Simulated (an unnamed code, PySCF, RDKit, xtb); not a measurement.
# Solving CH6AlSSi+, step by step, part 2 of 3

Task: start from the formula CH6AlSSi+ (charge +1), draw up candidate structures, narrow them down in stages, and characterise the one that lies lowest at 298.15 K.

xtb, the unnamed code and PySCF; isolated molecules.

## Step 8: Vibrations and thermal terms

The lowest few in one piece go on as finalists (c680a, c517a, c504a drop out). Harmonic vibrations at B3LYP-D3(BJ)/def2-SVP test each finalist and give the zero-point energy and the thermal terms. The first, c856:

Input file input.yaml:

```yaml
crystal:
  periodic: [false, false, false]
  atoms:
    - symbol: C
      position_ang: [-0.765339, 1.198522, 0.452017]
    - symbol: Al
      position_ang: [0.640915, -1.356968, -2.238091]
    - symbol: S
      position_ang: [1.592577, 0.531870, -1.957914]
    - symbol: Si
      position_ang: [0.641450, 0.108152, -0.040756]
    - symbol: H
      position_ang: [-1.294436, 0.770565, 1.318981]
    - symbol: H
      position_ang: [0.175505, -2.638309, -2.976473]
    - symbol: H
      position_ang: [1.601281, -0.328492, 0.993850]
    - symbol: H
      position_ang: [-0.356323, 2.180021, 0.748127]
    - symbol: H
      position_ang: [0.013782, -1.302394, -0.524504]
    - symbol: H
      position_ang: [-1.473681, 1.353302, -0.375236]
basis:
  gaussian:
    orbitals: def2-SVP
total_charge: 1
hamiltonian:
  xc: {name: B3LYP}
  dispersion: d3bj
scf:
  lower_state_search: off
phonons: {}
```

Started as:

```sh
$ dft run input.yaml --threads 2 --pin off --max-ram 4350MiB --events-out events.jsonl --progress --plain --runs-dir runs
```

Output, cut to the lines that bear on the results:

```text
Warning: RAYON_NUM_THREADS=2 ignored (pool sized by the plan → 2); use --threads N
Functional definition: B3LYP
  name "B3LYP"
[...]
1011 factors; integrals over basis functions are off by at most 3.6e-4 eV
[...]
mean field -26431.97816679 eV, -971.3572813912 hartree, gradient 6.2e-6 eV, S^2 0.000000; 0 other end points of the search recorded, 0 dependent functions left out
[...]
Atom 9 at    -1.473681     1.353302    -0.375236 Å, force     0.001175    -0.000611     0.000489 eV/Å
Dipole moment:    -0.328032    -0.564341     0.013466 e Å
Vibrations: 124.38 142.01 188.35 316.04 389.79 394.35 475.82 515.21 572.78 683.65 743.92 778.58 854.74 897.20 1277.04 1299.93 1410.87 1412.09 1640.54 2075.42 2302.89 3033.32 3126.57 3151.48 cm⁻¹, zero-point energy 1.723813 eV
Checks for a lower state left out: stability, starts, cluster_reference, orbital_swaps, neighbouring_geometries, increment
```

Run time: 92 s. Hardware: 2 threads of Arm Neoverse V1, shared host; peak memory 0.18 GiB.

## Step 9: c495a is a saddle point: moving off it

The lowest mode of c495a is imaginary, 42i cm⁻¹. The structure is pushed 0.25 Å along it and relaxed again.

Input file input.yaml:

```yaml
crystal:
  periodic: [false, false, false]
  atoms:
    - {symbol: C, position_ang: [0.221197, 1.825790, 2.711673]}
    - {symbol: Al, position_ang: [1.365348, 1.685749, 1.177922]}
    - {symbol: S, position_ang: [2.687197, 1.439172, -0.438964]}
    - {symbol: Si, position_ang: [2.182765, 3.055102, -1.915500]}
    - {symbol: H, position_ang: [-0.352500, 0.890970, 2.842822]}
    - {symbol: H, position_ang: [0.830451, 2.010358, 3.612981]}
    - {symbol: H, position_ang: [-0.466206, 2.663169, 2.569202]}
    - {symbol: H, position_ang: [2.987779, 2.623644, -3.099281]}
    - {symbol: H, position_ang: [2.617198, 4.352461, -1.306856]}
    - {symbol: H, position_ang: [0.690834, 3.011689, -2.140020]}
basis:
  gaussian:
    orbitals: def2-SVP
total_charge: 1
magnetization:
  spin_polarized: false
hamiltonian:
  xc: {name: B3LYP}
  dispersion: d3bj
scf:
  lower_state_search: "off"
relax:
  f_tol: 0.003
```

Started as:

```sh
$ dft run input.yaml --threads 2 --pin off --max-ram 4350MiB --events-out events.jsonl --progress --plain --runs-dir runs
```

Output, cut to the lines that bear on the results:

```text
Warning: RAYON_NUM_THREADS=2 ignored (pool sized by the plan → 2); use --threads N
[...]
Functional definition: B3LYP
  name "B3LYP"
[...]
1008 factors; integrals over basis functions are off by at most 3.4e-4 eV
[...]
mean field -26431.89040350 eV, -971.3540561498 hartree, gradient 2.3e-6 eV, S^2 0.000000; 0 other end points of the search recorded, 0 dependent functions left out
[...]
Atom 6 at    -0.237945     2.884165     2.452063 Å, force     0.001166    -0.000981    -0.000157 eV/Å
Atom 7 at     1.979148     1.956259    -2.664300 Å, force    -0.000210     0.000118     0.000089 eV/Å
Atom 8 at     2.444736     4.291975    -1.821926 Å, force    -0.000130    -0.000258     0.000319 eV/Å
Atom 9 at     0.909541     2.815012    -0.666201 Å, force     0.000074     0.000214    -0.001126 eV/Å
Dipole moment:    -0.592350     0.090358     0.076808 e Å
Checks for a lower state left out: stability, starts, cluster_reference, orbital_swaps, neighbouring_geometries, increment
```

Wall time 89 s (2 threads of Arm Neoverse V1, shared host); peak memory 0.19 GiB.

The energy changes by -3.48 kcal/mol.

## Step 10: Zero-point energy and free-energy terms

At 298.15 K and 1 atm, ideal gas, rigid rotor and harmonic oscillator:

```csv
label,SMILES,spin,point group,lowest mode (cm⁻¹),zero-point (kcal/mol),G − E (kcal/mol)
c495a,[CH3][Al]1[H][SiH2][S]1 ‡,singlet,Cs,64,40.0,20.0
c856,[CH3][SiH]1[H][AlH][S]1 ‡,singlet,C1,124,39.8,20.0
c593b,[CH2]1[AlH][SH+][SiH2]1,singlet,C1,58,37.9,18.2
```

Chiral structures get −RT ln 2 for their mirror image.

‡ marks the bonded skeleton alone, with all bonds drawn single: no Lewis structure was assigned that passes a check against the bond lengths.

## Step 11: The final energy

Single points at CCSD(T)/def2-SVP + MP2/def2-TZVPP - MP2/def2-SVP on the refined geometries decide the order.

c495a, CCSD(T)/def2-SVP:

Input file input.yaml:

```yaml
crystal:
  periodic: [false, false, false]
  atoms:
    - {symbol: C, position_ang: [0.216395, 1.901674, 2.243929]}
    - {symbol: Al, position_ang: [1.618419, 2.090186, 0.950316]}
    - {symbol: S, position_ang: [3.540438, 2.046706, 0.009518]}
    - {symbol: Si, position_ang: [2.236729, 2.860585, -1.526118]}
    - {symbol: H, position_ang: [-0.563764, 1.226297, 1.856068]}
    - {symbol: H, position_ang: [0.620366, 1.485245, 3.180631]}
    - {symbol: H, position_ang: [-0.237945, 2.884165, 2.452063]}
    - {symbol: H, position_ang: [1.979148, 1.956259, -2.664300]}
    - {symbol: H, position_ang: [2.444736, 4.291975, -1.821926]}
    - {symbol: H, position_ang: [0.909541, 2.815012, -0.666201]}
basis:
  gaussian:
    orbitals: def2-SVP
total_charge: 1
correlation:
  method: ccsd_t
  frozen_orbitals: {Si: 5, H: 0, S: 5, Al: 5, C: 1}
```

Started as:

```sh
$ dft run input.yaml --threads 2 --pin off --max-ram 4350MiB --events-out events.jsonl --progress --plain --runs-dir runs
```

Output, cut to the lines that bear on the results:

```text
Warning: RAYON_NUM_THREADS=2 ignored (pool sized by the plan → 2); use --threads N
Functional definition: HF
  name "HF"
[...]
941 factors; integrals over basis functions are off by at most 1.1e-3 eV
[...]
mean field -26374.32953912 eV, -969.2387334001 hartree, gradient 2.0e-6 eV, S^2 0.000000; 0 other end points of the search recorded, 0 dependent functions left out
16 core orbitals not correlated: weight in the atoms' cores, before any rotation towards them, 1.000 or more for the frozen orbitals, at most 0.000 for the correlated occupied ones
reference -26374.32953912 eV, -969.2387334001 hartree; 11, 11 occupied and 71, 71 virtual orbitals, 941 factors
second order -11.54388007 eV of doubles, -0.00000000 eV of singles
cycle   1  -12.57912118 eV  change    -1.0e0 eV  update   8.8e-2
[...]
cycle   9  -13.03652623 eV  change   -1.3e-6 eV  update   1.6e-5
perturbative correction -0.42011838 eV, -0.0154390658 hartree
Total energy: -26387.78618373 eV, -969.7332559682 hartree
```

Run time: 4.2 s. Hardware: 2 threads of Arm Neoverse V1, shared host; peak memory 0.31 GiB.

## Step 12: c495a at MP2/def2-TZVPP

Input file input.yaml:

```yaml
crystal:
  periodic: [false, false, false]
  atoms:
    - symbol: C
      position_ang: [0.216395, 1.901674, 2.243929]
    - symbol: Al
      position_ang: [1.618419, 2.090186, 0.950316]
    - symbol: S
      position_ang: [3.540438, 2.046706, 0.009518]
    - symbol: Si
      position_ang: [2.236729, 2.860585, -1.526118]
    - symbol: H
      position_ang: [-0.563764, 1.226297, 1.856068]
    - symbol: H
      position_ang: [0.620366, 1.485245, 3.180631]
    - symbol: H
      position_ang: [-0.237945, 2.884165, 2.452063]
    - symbol: H
      position_ang: [1.979148, 1.956259, -2.664300]
    - symbol: H
      position_ang: [2.444736, 4.291975, -1.821926]
    - symbol: H
      position_ang: [0.909541, 2.815012, -0.666201]
basis:
  gaussian:
    orbitals: def2-TZVPP
total_charge: 1
correlation:
  method: mp2
  frozen_orbitals: {Si: 5, H: 0, S: 5, Al: 5, C: 1}
```

Started as:

```sh
$ dft run input.yaml --threads 2 --pin off --max-ram 4350MiB --events-out events.jsonl --progress --plain --runs-dir runs
```

Output, cut to the lines that bear on the results:

```text
Warning: RAYON_NUM_THREADS=2 ignored (pool sized by the plan → 2); use --threads N
Functional definition: HF
  name "HF"
[...]
1379 factors; integrals over basis functions are off by at most 1.2e-3 eV
[...]
mean field -26384.52395340 eV, -969.6133712148 hartree, gradient 1.5e-6 eV, S^2 0.000000; 0 other end points of the search recorded, 0 dependent functions left out
16 core orbitals not correlated: weight in the atoms' cores, before any rotation towards them, 1.000 or more for the frozen orbitals, at most 0.000 for the correlated occupied ones
reference -26384.52395340 eV, -969.6133712148 hartree; 11, 11 occupied and 214, 214 virtual orbitals, 1379 factors
second order -14.55630849 eV of doubles, -0.00000000 eV of singles
Total energy: -26399.08026189 eV, -970.1483056852 hartree
```

It took 5.1 s on 2 threads of Arm Neoverse V1, shared host; peak memory 0.52 GiB.

## Step 13: c856 at CCSD(T)/def2-SVP

Input file input.yaml:

```yaml
crystal:
  periodic: [false, false, false]
  atoms:
    - {symbol: C, position_ang: [-0.765339, 1.198522, 0.452017]}
    - {symbol: Al, position_ang: [0.640915, -1.356968, -2.238091]}
    - {symbol: S, position_ang: [1.592577, 0.531870, -1.957914]}
    - {symbol: Si, position_ang: [0.641450, 0.108152, -0.040756]}
    - {symbol: H, position_ang: [-1.294436, 0.770565, 1.318981]}
    - {symbol: H, position_ang: [0.175505, -2.638309, -2.976473]}
    - {symbol: H, position_ang: [1.601281, -0.328492, 0.993850]}
    - {symbol: H, position_ang: [-0.356323, 2.180021, 0.748127]}
    - {symbol: H, position_ang: [0.013782, -1.302394, -0.524504]}
    - {symbol: H, position_ang: [-1.473681, 1.353302, -0.375236]}
basis:
  gaussian: {orbitals: def2-SVP}
total_charge: 1
correlation: {method: ccsd_t, frozen_orbitals: {Si: 5, H: 0, S: 5, Al: 5, C: 1}}
```

Started as:

```sh
$ dft run input.yaml --threads 2 --pin off --max-ram 4350MiB --events-out events.jsonl --progress --plain --runs-dir runs
```

Output, cut to the lines that bear on the results:

```text
Warning: RAYON_NUM_THREADS=2 ignored (pool sized by the plan → 2); use --threads N
Functional definition: HF
  name "HF"
[...]
942 factors; integrals over basis functions are off by at most 1.1e-3 eV
[...]
mean field -26374.28254542 eV, -969.2370064133 hartree, gradient 2.3e-6 eV, S^2 0.000000; 0 other end points of the search recorded, 0 dependent functions left out
16 core orbitals not correlated: weight in the atoms' cores, before any rotation towards them, 1.000 or more for the frozen orbitals, at most 0.000 for the correlated occupied ones
reference -26374.28254542 eV, -969.2370064133 hartree; 11, 11 occupied and 71, 71 virtual orbitals, 942 factors
second order -11.53386120 eV of doubles, -0.00000000 eV of singles
cycle   1  -12.55964791 eV  change    -1.0e0 eV  update   8.8e-2
[...]
cycle   9  -13.02287361 eV  change   -4.2e-6 eV  update   2.1e-5
perturbative correction -0.41879491 eV, -0.0153904289 hartree
Total energy: -26387.72421394 eV, -969.7309786203 hartree
```

It took 3.9 s on 2 threads of Arm Neoverse V1, shared host; peak memory 0.32 GiB.

## Step 14: The ranking

Energies in kcal/mol from c495a; G adds the thermal terms to the CCSD(T)/def2-SVP + MP2/def2-TZVPP - MP2/def2-SVP energy.

```csv
label,SMILES,spin,B3LYP-D3(BJ)/def2-SVP,HF/def2-SVP,MP2/def2-SVP,CCSD(T)/def2-SVP + MP2/def2-TZVPP - MP2/def2-SVP,G,share at equilibrium,T1
c495a,[CH3][Al]1[H][SiH2][S]1 ‡,singlet,0.0,0.0,0.0,0.0,0.0,87.4 %,0.013
c856,[CH3][SiH]1[H][AlH][S]1 ‡,singlet,1.1,1.1,1.3,1.1,1.1,12.6 %,0.013
c593b,[CH2]1[AlH][SH+][SiH2]1,singlet,8.5,8.0,10.0,10.9,9.1,< 0.1 %,0.011
```

‡ marks the bonded skeleton alone, with all bonds drawn single: no Lewis structure was assigned that passes a check against the bond lengths.

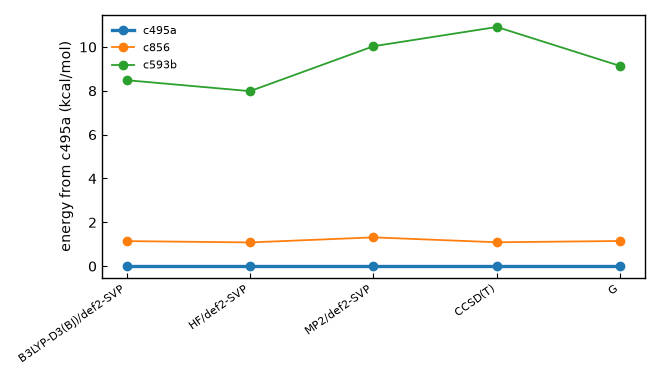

The finalists at each level, measured from c495a.

Lowest found: c495a, `[CH3][Al]1[H][SiH2][S]1` ‡, a singlet of point group Cs. Bond lengths: C1–Al2 1.917 Å, Al2–S3 2.140 Å, S3–Si4 2.173 Å, C1–H5 1.102 Å, C1–H6 1.102 Å, C1–H7 1.102 Å, Si4–H8 1.476 Å, Si4–H9 1.476 Å, Si4–H10 1.582 Å. Some angles: C1–Al2–S3 162.1°, Al2–S3–Si4 76.4°, Al2–C1–H5 109.9°, Al2–C1–H6 110.0°, Al2–C1–H7 110.0°, S3–Si4–H8 114.8°, S3–Si4–H9 114.9°, S3–Si4–H10 96.2°, H5–C1–H6 109.1°, H5–C1–H7 108.7°.

```xyz
10

C     0.2164    1.9017    2.2439
Al    1.6184    2.0902    0.9503
S     3.5404    2.0467    0.0095
Si    2.2367    2.8606   -1.5261
H    -0.5638    1.2263    1.8561
H     0.6204    1.4852    3.1806
H    -0.2379    2.8842    2.4521
H     1.9791    1.9563   -2.6643
H     2.4447    4.2920   -1.8219
H     0.9095    2.8150   -0.6662
```

‡ marks the bonded skeleton alone, with all bonds drawn single: no Lewis structure was assigned that passes a check against the bond lengths.

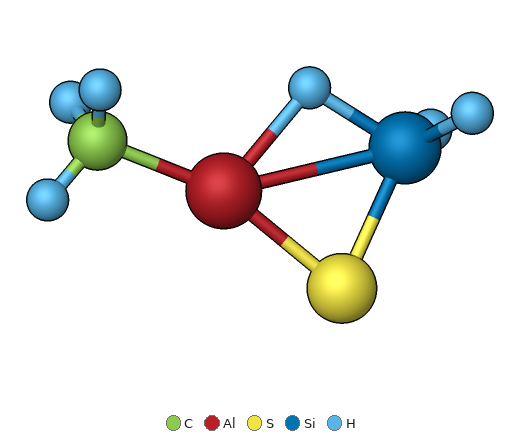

The lowest structure found, seen from a chosen angle (carbon green, aluminium red, sulfur yellow, silicon blue, hydrogen blue).

## Step 15: Density, orbitals and dipole (PBE0/def2-TZVPD)

Input file input.yaml:

```yaml
crystal:
  periodic: [false, false, false]
  atoms:
    - {symbol: C, position_ang: [0.216395, 1.901674, 2.243929]}
    - {symbol: Al, position_ang: [1.618419, 2.090186, 0.950316]}
    - {symbol: S, position_ang: [3.540438, 2.046706, 0.009518]}
    - {symbol: Si, position_ang: [2.236729, 2.860585, -1.526118]}
    - {symbol: H, position_ang: [-0.563764, 1.226297, 1.856068]}
    - {symbol: H, position_ang: [0.620366, 1.485245, 3.180631]}
    - {symbol: H, position_ang: [-0.237945, 2.884165, 2.452063]}
    - {symbol: H, position_ang: [1.979148, 1.956259, -2.664300]}
    - {symbol: H, position_ang: [2.444736, 4.291975, -1.821926]}
    - {symbol: H, position_ang: [0.909541, 2.815012, -0.666201]}
basis:
  gaussian: {orbitals: def2-TZVPD}
total_charge: 1
output: {forces: true, orbitals: {seedname: orbitals}}
hamiltonian: {xc: pbe0}
```

Started as:

```sh
$ dft run input.yaml --threads 2 --pin off --max-ram 4350MiB --events-out events.jsonl --progress --plain --runs-dir runs
```

Output, cut to the lines that bear on the results:

```text
Warning: RAYON_NUM_THREADS=2 ignored (pool sized by the plan → 2); use --threads N
Functional definition: PBE0
  name "PBE0"
[...]
1385 factors; their error is unknown
[...]
mean field -26429.03484502 eV, -971.2491163114 hartree, gradient 4.9e-5 eV, S^2 0.000000; 0 other end points of the search recorded, 0 dependent functions left out
[...]
reference -26429.03488429 eV, -971.2491177545 hartree; 27, 27 occupied and 196, 196 virtual orbitals, 1385 factors
[...]
Atom 5 at     0.620366     1.485245     3.180631 Å, force    -0.106295     0.116522    -0.263372 eV/Å
Atom 6 at    -0.237945     2.884165     2.452063 Å, force     0.128046    -0.269736    -0.060731 eV/Å
Atom 7 at     1.979148     1.956259    -2.664300 Å, force     0.009651     0.050022     0.050339 eV/Å
Atom 8 at     2.444736     4.291975    -1.821926 Å, force    -0.014159    -0.070031     0.007403 eV/Å
Atom 9 at     0.909541     2.815012    -0.666201 Å, force    -0.032689     0.023324    -0.046960 eV/Å
Dipole moment:    -0.551396     0.076033     0.093935 e Å
```

Run time: 9 s. Hardware: 2 threads of Arm Neoverse V1, shared host; peak memory 0.64 GiB.

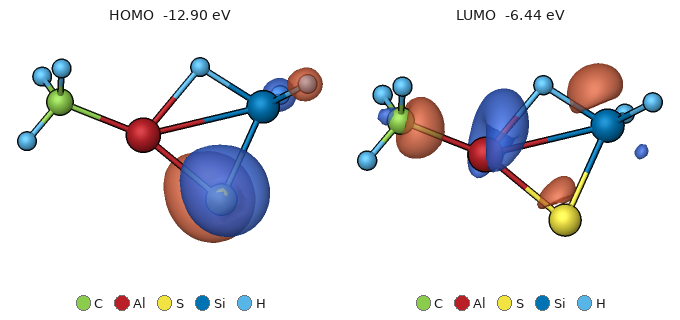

Frontier orbitals of this run, surfaces at ±0.2 Å^-3/2.

## Step 16: Frequencies after a tight-binding relaxation (GFN2-xTB)

Input file start.xyz:

```xyz
10
c495a
C      0.216395     1.901674     2.243929
Al     1.618419     2.090186     0.950316
S      3.540438     2.046706     0.009518
Si     2.236729     2.860585    -1.526118
H     -0.563764     1.226297     1.856068
H      0.620366     1.485245     3.180631
H     -0.237945     2.884165     2.452063
H      1.979148     1.956259    -2.664300
H      2.444736     4.291975    -1.821926
H      0.909541     2.815012    -0.666201
```

Started as:

```sh
$ xtb start.xyz --gfn 2 --ohess tight --chrg 1
```

Output, cut to the lines that bear on the results:

```text
[...]
         ::                     SUMMARY                     ::
         :::::::::::::::::::::::::::::::::::::::::::::::::::::
         :: total energy             -10.859215329508 Eh    ::
         :: gradient norm              0.000224449632 Eh/a0 ::
         :: HOMO-LUMO gap              2.649213253725 eV    ::
         ::.................................................::
         :: SCC energy               -10.966872204273 Eh    ::
         :: -> isotropic ES            0.117505877118 Eh    ::
         :: -> anisotropic ES         -0.015426023304 Eh    ::
         :: -> anisotropic XC         -0.020059526182 Eh    ::
         :: -> dispersion             -0.005042232902 Eh    ::
         :: repulsion energy           0.107656874766 Eh    ::
         :: add. restraining           0.000000000000 Eh    ::
         :: total charge               1.000000000000 e     ::
         :::::::::::::::::::::::::::::::::::::::::::::::::::::
[...]
          | TOTAL ENERGY              -10.859215329498 Eh   |
          | TOTAL ENTHALPY            -10.791343527438 Eh   |
          | TOTAL FREE ENERGY         -10.832148370895 Eh   |
          | GRADIENT NORM               0.000224443213 Eh/α |
[...]
```

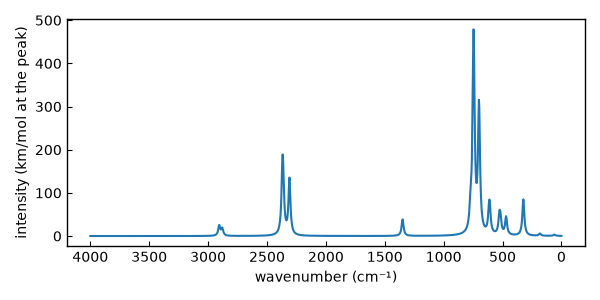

Harmonic infrared spectrum, unscaled, lines broadened by 10 cm⁻¹.

## Step 17: Electronic excitations (TD-CAM-B3LYP/def2-SVPD)

An in-house driver calls PySCF's response routines at TD-CAM-B3LYP/def2-SVPD; it has no typed input.

Output:

```text
coarse grid: 9680 points
cycle   1  E = -971.1157372546  dE =  4.374e-01  |g| = 4.128e-01  |ddm| = 3.512e+00
cycle   2  E = -971.1325278138  dE = -1.679e-02  |g| = 3.820e-01  |ddm| = 1.801e+00
cycle   3  E = -971.1812164926  dE = -4.869e-02  |g| = 3.751e-02  |ddm| = 9.175e-01
cycle   4  E = -971.1816667901  dE = -4.503e-04  |g| = 1.285e-02  |ddm| = 1.262e-01
cycle   5  E = -971.1817229984  dE = -5.621e-05  |g| = 3.186e-03  |ddm| = 2.748e-02
cycle   6  E = -971.1817263086  dE = -3.310e-06  |g| = 1.271e-03  |ddm| = 7.594e-03
final grid: 79008 points
cycle   7  E = -971.2954297187  dE = -7.601e-06  |g| = 3.130e-03  |ddm| = 2.260e-02
cycle   8  E = -971.2954296770  dE =  4.162e-08  |g| = 3.175e-03  |ddm| = 7.692e-03
cycle   9  E = -971.2954323523  dE = -2.675e-06  |g| = 7.466e-05  |ddm| = 3.565e-03
cycle  10  E = -971.2954323548  dE = -2.470e-09  |g| = 4.680e-05  |ddm| = 2.367e-04
cycle  11  E = -971.2954323556  dE = -7.508e-10  |g| = 9.667e-06  |ddm| = 1.191e-04
converged SCF energy = -971.2954323556

Static polarisability (au): isotropic 77.250, principal 60.580 73.971 97.198

Singlet excitations
state   eV       nm        f      main configurations
  1   5.3545    231.6   0.01318   H->L 0.97
  2   5.7579    215.3   0.02166   H->L+1 0.91
  3   6.3553    195.1   0.00002   H-1->L+1 0.81, H->L+2 0.14
  4   6.4938    190.9   0.01568   H->L+2 0.75, H-1->L+1 0.17
  5   6.6975    185.1   0.07353   H-1->L 0.73, H-2->L 0.17
  6   6.8300    181.5   0.00000   H->L+3 0.69
  7   6.9191    179.2   0.00282   H-2->L+1 0.88
  8   7.2211    171.7   0.21037   H-2->L 0.73, H-3->L 0.11, H-1->L 0.10

Triplet excitations (Tamm-Dancoff, eV): 4.8682 5.0376 5.7810
```

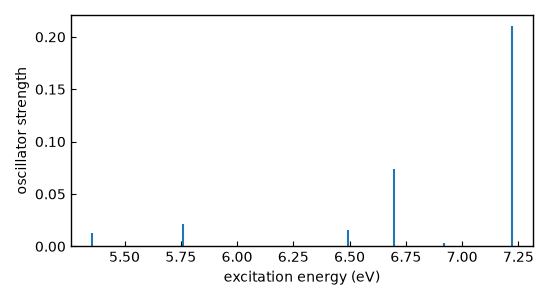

Vertical excitations as sticks.

The roots found:

```csv
excited state,energy (eV),strength
1,5.354,0.0132
2,5.758,0.0217
3,6.355,0.0000
4,6.494,0.0157
5,6.697,0.0735
6,6.830,0.0000
7,6.919,0.0028
8,7.221,0.2104
```

## Step 18: NMR shieldings (GIAO PBE0/pcSseg-1)

An in-house driver calls PySCF's response routines at GIAO PBE0/pcSseg-1; it has no typed input.

Output:

```text
coarse grid: 9680 points
cycle   1  E = -971.0659515713  dE =  4.223e-01  |g| = 4.389e-01  |ddm| = 2.903e+00
cycle   2  E = -971.0212955331  dE =  4.466e-02  |g| = 5.883e-01  |ddm| = 1.355e+00
cycle   3  E = -971.1284555410  dE = -1.072e-01  |g| = 4.858e-02  |ddm| = 8.249e-01
cycle   4  E = -971.1289168203  dE = -4.613e-04  |g| = 2.246e-02  |ddm| = 9.296e-02
cycle   5  E = -971.1290553938  dE = -1.386e-04  |g| = 7.449e-03  |ddm| = 3.354e-02
cycle   6  E = -971.1290706226  dE = -1.523e-05  |g| = 9.145e-04  |ddm| = 7.340e-03
cycle   7  E = -971.1290708482  dE = -2.257e-07  |g| = 2.575e-04  |ddm| = 1.274e-03
final grid: 79008 points
cycle   8  E = -971.1526778450  dE = -7.807e-06  |g| = 6.072e-03  |ddm| = 1.582e-02
cycle   9  E = -971.1526682699  dE =  9.575e-06  |g| = 8.222e-03  |ddm| = 1.431e-02
cycle  10  E = -971.1526875283  dE = -1.926e-05  |g| = 3.424e-04  |ddm| = 8.953e-03
cycle  11  E = -971.1526875649  dE = -3.663e-08  |g| = 1.437e-04  |ddm| = 6.698e-04
cycle  12  E = -971.1526875710  dE = -6.115e-09  |g| = 2.163e-05  |ddm| = 1.917e-04
cycle  13  E = -971.1526875711  dE = -9.231e-11  |g| = 6.352e-06  |ddm| = 2.585e-05
converged SCF energy = -971.1526875711

GIAO shielding tensors (ppm)
atom      isotropic    diamagn.    paramagn.     s11        s22        s33       span
  0 C      193.285     254.615     -61.330    179.131    199.716    201.009     21.878
  1 Al     372.818     798.302    -425.484     90.788    371.732    655.934    565.146
  2 S      722.016    1057.242    -335.227    461.942    785.997    918.108    456.166
  3 Si     411.767     878.014    -466.247    320.987    394.957    519.357    198.369
  4 H       29.896      32.842      -2.946     24.816     26.511     38.360     13.544
  5 H       29.629      27.156       2.473     24.606     26.528     37.752     13.146
  6 H       29.893      25.909       3.984     24.813     26.510     38.357     13.544
  7 H       25.644      28.866      -3.222     21.664     23.001     32.267     10.603
  8 H       25.644      25.318       0.326     21.665     23.001     32.266     10.602
  9 H       25.959      35.678      -9.719     21.606     25.736     30.534      8.929
```

Isotropic shieldings (absolute, not shifts):

```csv
atoms,shielding (ppm)
C1,193.3
Al2,372.8
S3,722.0
Si4,411.8
H5,29.90
H6,29.63
H7,29.89
H8,25.64
H9,25.64
H10,25.96
```

(Part 2 of 3 ends here.)
